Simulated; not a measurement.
# 1T-ZrS₂ bilayer: how its atoms lie

1T-ZrS₂ bilayer; a = 3.598 Å in the plane. The picture shows the structure after relaxing cell and atoms with PBEsol with D3(BJ) dispersion.

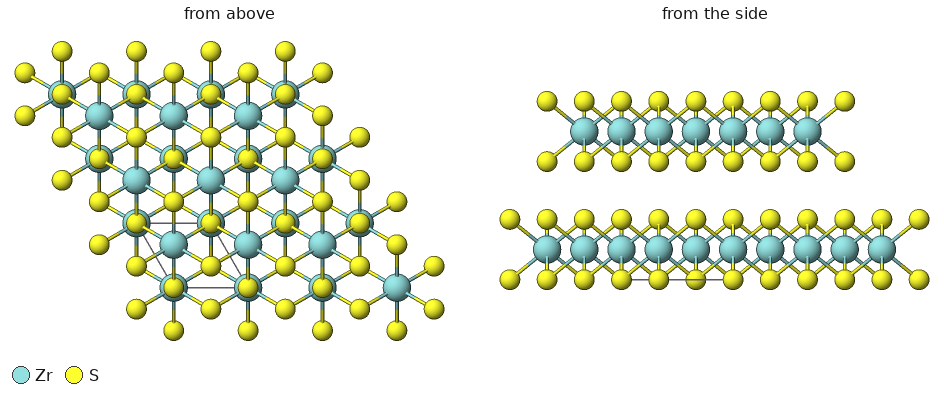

Two layers lie on one another. The gap between them, from the highest nuclei of one to the lowest of the next, measures 2.79 Å, and no bonds cross it. The closest atoms on its two sides are 3.48 Å apart. Around each Zr lie six S, at the corners of a regular octahedron, 2.54 Å away. Seen from above, the upper and lower neighbours of Zr show at different places, turned by about 60°, which tells the octahedron from a prism.

Measured cost: 83 s on 4 threads of Arm Neoverse N1, shared host (cell relaxation, PBEsol-D3(BJ), ZrS2, 6 atoms, k-mesh 12×12×1, cutoff 420 eV).
